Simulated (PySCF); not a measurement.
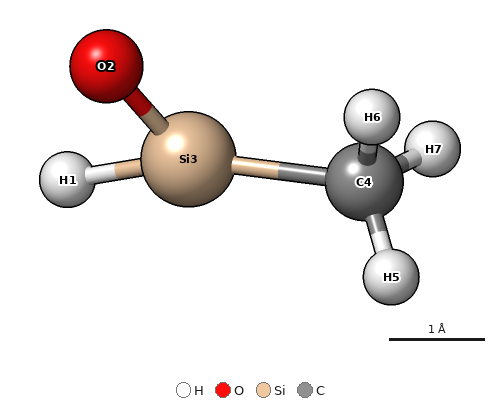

**Figure 1.** The input geometry (ball-and-stick view, seen at a tilt; atoms are numbered from 1 in the order of the input). Bond lengths as drawn: C–H 1.09 to 1.12 Å, C–Si 1.93 Å, H–Si 1.52 Å and O–Si 1.51 Å.

Run report: CH₄OSi, geometry relaxation

The run: geometry relaxation of CH₄OSi. Method and program: RKS PBE0-D4/def2-TZVP, density fitting (PySCF 2.14.0).

The geometry is a transition state displaced along its imaginary mode. The reaction was set up to form H1–Si3 and to break H1–O2 (atoms counted from 1 in the order of the input); sticks are drawn by distance alone.

Input file:
```python
import json, numpy as np
from pyscf import gto, scf, dft, mp, cc
EV, BOHR = 27.211386245988, 0.529177210903
mol = gto.M(atom="""
H 0.073616 -2.301364 -0.879348
O -1.446443 -1.483514 0.116065
Si -0.106911 -0.920674 -0.279098
C 0.353284 0.897447 0.169280
H 1.226117 1.023206 0.814059
H -0.547832 1.214634 0.747244
H 0.448169 1.570265 -0.688103
""", basis="def2-tzvp", charge=0, spin=0, max_memory=7225, verbose=0)
def mean_field(mol, dm=None):
    mf = dft.RKS(mol, xc="pbe0").density_fit()
    mf.conv_tol = 1e-9; mf.grids.level = 4
    mf.kernel(dm0=dm)
    if not mf.converged: mf = mf.newton().run(mf.mo_coeff, mf.mo_occ)
    assert mf.converged
    return mf
def d4(mol):
    from pyscf.dispersion.dftd4 import DFTD4Dispersion
    real = gto.M(atom=[(mol.atom_pure_symbol(i), mol.atom_coord(i)) for i in range(7)], unit='B', charge=mol.charge, spin=None, basis='def2-svp', verbose=0)
    r = DFTD4Dispersion(real, xc="pbe0", atm=True).get_dispersion(grad=True); return r["energy"], r["gradient"]
def energy_and_gradient(mol, dm=None):
    mf = mean_field(mol, dm); e, g = d4(mol)
    return mf, (mf.e_tot + e) * EV, (mf.nuc_grad_method().kernel()[:7] + g) * EV / BOHR
out = {}
# rational-function steps on a BFGS-updated Hessian; the first Hessian (eV/A^2) comes from GFN2-xTB
H = np.load("h0.npy"); x = mol.atom_coords(unit="A").ravel(); dm = old = None; trust = 0.2; steps = []
for it in range(90):
    mol.set_geom_(x.reshape(-1, 3), unit="A"); mf, e, g = energy_and_gradient(mol, dm); g = g.ravel(); dm = mf.make_rdm1()
    print(f"relax step {it + 1}: E = {e:.6f} eV, largest force component {abs(g).max():.4f} eV/A", flush=True); steps.append([e, x.reshape(-1, 3).tolist(), (-g).reshape(-1, 3).tolist()])
    if abs(g).max() < 0.008: out['converged'] = True; break
    if old is not None:
        s, z = x - old[0], g - old[1]
        if s @ z > 1e-8: H = H + np.outer(z, z) / (s @ z) - np.outer(H @ s, H @ s) / (s @ H @ s)
        trust = max(0.03, trust / 2) if e > old[2] + 1e-4 else min(0.35, trust * 1.3)
    w, V = np.linalg.eigh(H); w = np.maximum(abs(w), 0.08); f = V.T @ g; M = np.diag(np.append(w, 0.0)); M[-1, :-1] = M[:-1, -1] = f
    dx = V @ (-f / (w - np.linalg.eigvalsh(M)[0])); big = np.linalg.norm(dx.reshape(-1, 3), axis=1).max(); dx *= min(1, trust / big)
    old = (x, g, e); x = x + dx
out.update(energy=e, forces=steps[-1][2], positions=steps[-1][1], steps=steps)
out['s2'] = mf.spin_square()[0]; out['nelec'] = mol.nelec
print(f"Total energy {out['energy']:.6f} eV, <S^2> {out['s2']:.4f}")
json.dump(out, open("out.json", "w"), default=float)
```

Run on 4 threads of INTEL XEON PLATINUM @ 2.30GHz, 23 GiB of memory available, shared host.

Run as:
```bash
OMP_NUM_THREADS=4 python run.py
```

Output:
```
relax step 1: E = -11020.326245 eV, largest force component 2.1324 eV/A
relax step 2: E = -11021.001836 eV, largest force component 1.5596 eV/A
relax step 3: E = -11021.561617 eV, largest force component 0.8857 eV/A
relax step 4: E = -11021.718604 eV, largest force component 1.1378 eV/A
relax step 5: E = -11021.654262 eV, largest force component 1.3389 eV/A
relax step 6: E = -11021.769911 eV, largest force component 0.5454 eV/A
relax step 7: E = -11021.781431 eV, largest force component 0.2869 eV/A
relax step 8: E = -11021.775071 eV, largest force component 0.5418 eV/A
relax step 9: E = -11021.784939 eV, largest force component 0.1067 eV/A
relax step 10: E = -11021.775235 eV, largest force component 0.4221 eV/A
relax step 11: E = -11021.786015 eV, largest force component 0.0599 eV/A
relax step 12: E = -11021.786161 eV, largest force component 0.0181 eV/A
relax step 13: E = -11021.786218 eV, largest force component 0.0218 eV/A
relax step 14: E = -11021.786224 eV, largest force component 0.0120 eV/A
relax step 15: E = -11021.786234 eV, largest force component 0.0016 eV/A
```

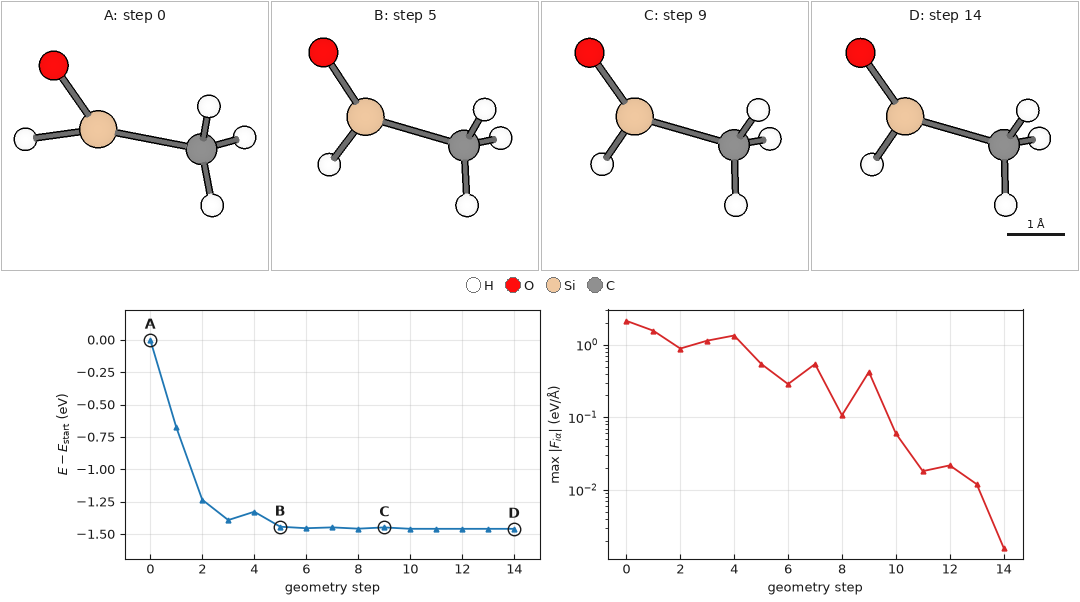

**Figure 2.** Frames of the relaxation (ball-and-stick view, seen at a tilt) above the curves, on which the letters mark them (the first geometry is step 0 here and step 1 in the log).

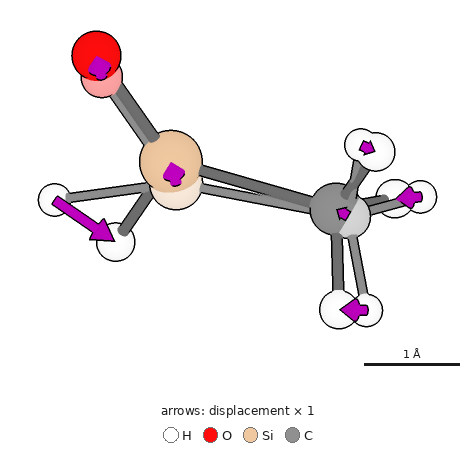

**Figure 3.** Start (faint) and end (solid) with the displacements as pink arrows, at true length (ball-and-stick view, seen at a tilt). The two geometries are laid on each other by the best rigid fit. H1 moves most after the best rigid fit: 0.79 Å. By element the largest moves are H 0.79 Å, O 0.31 Å, Si 0.29 Å, C 0.15 Å. Among the contacts that change: Si3–C4 1.928 → 1.848 Å, H1–Si3 1.516 → 1.489 Å, C4–H6 1.117 → 1.090 Å, O2–Si3 1.506 → 1.517 Å. Among the angles that change: H1–Si3–C4 157.2° → 111.3°, H1–Si3–O2 82.5° → 122.3°, Si3–C4–H6 101.3° → 111.3°. The energy falls by 1.460 eV in 14 geometry steps. Largest force component: 2.1 eV/Å at the start, 0.0016 eV/Å at the end. (Atoms are counted from 1 in the order of the input.)

```
Total energy -11021.786234 eV, <S^2> 0.0000
```

Trajectory as extended XYZ (Å, eV, eV/Å), 15 frames, from step=1 to step=15:
```
7
Properties=species:S:1:pos:R:3:forces:R:3 step=1 energy=-11020.32625
H     0.0736   -2.3014   -0.8793    2.0033   0.8124  -0.6002
O    -1.4464   -1.4835    0.1161   -2.1324   0.4647   1.1543
Si   -0.1069   -0.9207   -0.2791   -0.1573  -0.0742   0.0054
C     0.3533    0.8974    0.1693   -0.3270  -0.4534  -0.0150
H     1.2261    1.0232    0.8141    0.0582  -0.1623  -0.1102
H    -0.5478    1.2146    0.7472    0.4786  -0.3921  -0.3825
H     0.4482    1.5703   -0.6881    0.0759  -0.1956  -0.0514
7
Properties=species:S:1:pos:R:3:forces:R:3 step=2 energy=-11021.00184
H     0.2302   -2.1797   -0.9056    1.5596   0.7862  -0.4126
O    -1.5372   -1.4749    0.1624   -1.5429   0.4776   0.8914
Si   -0.1980   -0.9125   -0.2369   -0.0806  -0.3392  -0.1184
C     0.3449    0.8648    0.1608   -0.2715  -0.4121  -0.0222
H     1.2328    0.9681    0.7892    0.0206  -0.1864  -0.0915
H    -0.5300    1.2156    0.7391    0.2811  -0.1344  -0.1899
H     0.4570    1.5185   -0.7087    0.0328  -0.1920  -0.0563
7
Properties=species:S:1:pos:R:3:forces:R:3 step=3 energy=-11021.56162
H     0.4403   -2.0327   -0.9486    0.4154   0.8857   0.1376
O    -1.6355   -1.4212    0.2315   -0.8630   0.1117   0.4411
Si   -0.2823   -0.9216   -0.2054    0.4960  -0.4998  -0.4157
C     0.3217    0.8147    0.1526   -0.2508  -0.1006   0.0858
H     1.2254    0.8947    0.7638   -0.0119  -0.2027  -0.1000
H    -0.5214    1.2159    0.7353    0.1978   0.0048  -0.0959
H     0.4512    1.4503   -0.7287    0.0172  -0.1987  -0.0520
7
Properties=species:S:1:pos:R:3:forces:R:3 step=4 energy=-11021.71860
H     0.4436   -1.8630   -0.8940    0.3487  -0.4582  -0.3395
O    -1.8008   -1.2815    0.3710    0.9611   0.0690  -0.4339
Si   -0.3999   -0.9366   -0.1595   -1.1378   0.6135   0.7868
C     0.3493    0.7466    0.1140   -0.2894   0.3135   0.3329
H     1.3023    0.7405    0.6700   -0.3057  -0.1527  -0.1626
H    -0.4151    1.2842    0.7155    0.5039  -0.1536  -0.3088
H     0.5238    1.3115   -0.8142   -0.0816  -0.2310   0.1258
7
Properties=species:S:1:pos:R:3:forces:R:3 step=5 energy=-11021.65426
H     0.7507   -1.7113   -0.9663   -1.2408   0.5516   0.7846
O    -1.7369   -1.4490    0.2593   -0.1216  -0.1858   0.0041
Si   -0.3826   -0.9154   -0.1530    1.3389  -1.0379  -1.0448
C     0.2465    0.7585    0.1681    0.1217   0.6331   0.1168
H     1.1919    0.7290    0.7246   -0.1133  -0.0252  -0.0629
H    -0.5055    1.2956    0.7444    0.0539   0.1971   0.0579
H     0.4390    1.2958   -0.7722   -0.0392  -0.1329   0.1452
7
Properties=species:S:1:pos:R:3:forces:R:3 step=6 energy=-11021.76991
H     0.6011   -1.7935   -0.9275   -0.3243   0.3197   0.2774
O    -1.7374   -1.4154    0.2715   -0.2433  -0.1080   0.0853
Si   -0.3752   -0.9162   -0.1572    0.5454  -0.3955  -0.4343
C     0.2818    0.7726    0.1573    0.0392   0.1476  -0.0104
H     1.2256    0.7374    0.7118   -0.0507  -0.0108  -0.0348
H    -0.4658    1.3158    0.7351    0.0489   0.1224   0.0282
H     0.4711    1.3026   -0.7846   -0.0149  -0.0752   0.0894
7
Properties=species:S:1:pos:R:3:forces:R:3 step=7 energy=-11021.78143
H     0.5381   -1.7860   -0.9115    0.0149   0.0177  -0.0205
O    -1.7560   -1.4177    0.3107   -0.0555   0.0094   0.0119
Si   -0.4013   -0.9166   -0.1519    0.1128  -0.0032   0.0121
C     0.2968    0.7704    0.1472   -0.1341   0.1664   0.2869
H     1.2622    0.7124    0.6714   -0.1843  -0.0346  -0.0862
H    -0.4133    1.3572    0.7513    0.2677  -0.1418  -0.2047
H     0.4785    1.2852   -0.8014   -0.0203  -0.0135   0.0010
7
Properties=species:S:1:pos:R:3:forces:R:3 step=8 energy=-11021.77507
H     0.5836   -1.7932   -0.8629    0.2329  -0.1848  -0.1248
O    -1.7587   -1.3933    0.2560    0.2059  -0.0389  -0.0524
Si   -0.3670   -0.9289   -0.1467   -0.5418   0.2330   0.1635
C     0.2879    0.7718    0.1563   -0.0821  -0.0389  -0.4624
H     1.2022    0.7251    0.7356    0.3198   0.0309   0.1732
H    -0.4530    1.3600    0.6855   -0.1272   0.1197   0.1242
H     0.5224    1.2669   -0.7986   -0.0077  -0.1208   0.1792
7
Properties=species:S:1:pos:R:3:forces:R:3 step=9 energy=-11021.78494
H     0.5722   -1.7754   -0.9071    0.0056   0.0198  -0.0075
O    -1.7450   -1.4254    0.2917    0.0070  -0.0132  -0.0184
Si   -0.3861   -0.9185   -0.1556   -0.0162  -0.0065   0.0403
C     0.2857    0.7750    0.1562    0.0423  -0.1067  -0.0054
H     1.2353    0.7138    0.6971   -0.0118  -0.0010  -0.0145
H    -0.4271    1.3567    0.7349   -0.0525   0.0825   0.0650
H     0.4831    1.2830   -0.7904    0.0264   0.0255  -0.0587
7
Properties=species:S:1:pos:R:3:forces:R:3 step=10 energy=-11021.77523
H     0.5712   -1.7868   -0.8492   -0.0681   0.0619   0.0960
O    -1.7863   -1.4195    0.2614   -0.0375   0.0310   0.0754
Si   -0.4073   -0.9186   -0.1220    0.1879  -0.0010  -0.2439
C     0.2950    0.7733    0.1534   -0.3088   0.4221  -0.1486
H     1.2275    0.7016    0.7188    0.0137   0.0080   0.0667
H    -0.4243    1.4184    0.6913    0.3685  -0.2800  -0.2320
H     0.5523    1.2452   -0.8173   -0.1565  -0.2422   0.3869
7
Properties=species:S:1:pos:R:3:forces:R:3 step=11 energy=-11021.78601
H     0.5712   -1.7683   -0.8987   -0.0003   0.0115  -0.0011
O    -1.7499   -1.4306    0.2949   -0.0027  -0.0010  -0.0010
Si   -0.3917   -0.9172   -0.1459    0.0065  -0.0157   0.0055
C     0.2867    0.7746    0.1566   -0.0166   0.0171   0.0599
H     1.2401    0.7090    0.6913   -0.0205  -0.0089  -0.0155
H    -0.4151    1.3745    0.7384    0.0331  -0.0118  -0.0327
H     0.4876    1.2718   -0.7969    0.0010   0.0091  -0.0142
7
Properties=species:S:1:pos:R:3:forces:R:3 step=12 energy=-11021.78616
H     0.5733   -1.7645   -0.8970    0.0020   0.0042  -0.0006
O    -1.7511   -1.4308    0.2923    0.0024  -0.0012   0.0004
Si   -0.3918   -0.9166   -0.1441    0.0000   0.0044   0.0007
C     0.2871    0.7753    0.1604    0.0081  -0.0181  -0.0010
H     1.2383    0.7056    0.6978   -0.0138   0.0013  -0.0045
H    -0.4144    1.3785    0.7361    0.0013   0.0133   0.0071
H     0.4939    1.2706   -0.7936    0.0005  -0.0036  -0.0011
7
Properties=species:S:1:pos:R:3:forces:R:3 step=13 energy=-11021.78622
H     0.5769   -1.7604   -0.8919   -0.0017   0.0013  -0.0024
O    -1.7480   -1.4347    0.3002    0.0073   0.0024  -0.0033
Si   -0.3911   -0.9160   -0.1388   -0.0050  -0.0025   0.0092
C     0.2866    0.7766    0.1624   -0.0086   0.0033  -0.0218
H     1.2378    0.7065    0.6981    0.0127  -0.0014   0.0075
H    -0.4112    1.3851    0.7371   -0.0023   0.0023  -0.0003
H     0.4940    1.2672   -0.7944   -0.0019  -0.0050   0.0120
7
Properties=species:S:1:pos:R:3:forces:R:3 step=14 energy=-11021.78622
H     0.5746   -1.7561   -0.8959    0.0000  -0.0023  -0.0002
O    -1.7488   -1.4335    0.3000    0.0034   0.0003   0.0022
Si   -0.3916   -0.9144   -0.1376   -0.0054   0.0013  -0.0032
C     0.2884    0.7764    0.1665    0.0024   0.0042   0.0120
H     1.2402    0.7028    0.7023   -0.0077   0.0033  -0.0015
H    -0.4077    1.3868    0.7418    0.0044  -0.0072  -0.0011
H     0.4972    1.2678   -0.7889    0.0032   0.0007  -0.0073
7
Properties=species:S:1:pos:R:3:forces:R:3 step=15 energy=-11021.78623
H     0.5752   -1.7566   -0.8938   -0.0003  -0.0011  -0.0014
O    -1.7469   -1.4337    0.3040    0.0008   0.0005   0.0016
Si   -0.3907   -0.9142   -0.1359    0.0002   0.0009   0.0004
C     0.2886    0.7773    0.1666    0.0008   0.0002   0.0005
H     1.2403    0.7052    0.7024   -0.0013   0.0005   0.0005
H    -0.4079    1.3868    0.7419   -0.0004  -0.0004  -0.0003
H     0.4969    1.2682   -0.7893    0.0006  -0.0003  -0.0003
```

Results in brief:

| quantity | value |
| --- | --- |
| outcome | converged |
| total energy | −11021.7862 eV |
| largest force (length of the vector) at the end | 0.002 eV/Å |
| wall time | 65 s (CPU time 3.4 min) |
| peak memory | 1.2 GiB |

Hardware used: 4 threads of Intel Xeon Platinum 8581C. The machine was shared with other jobs.
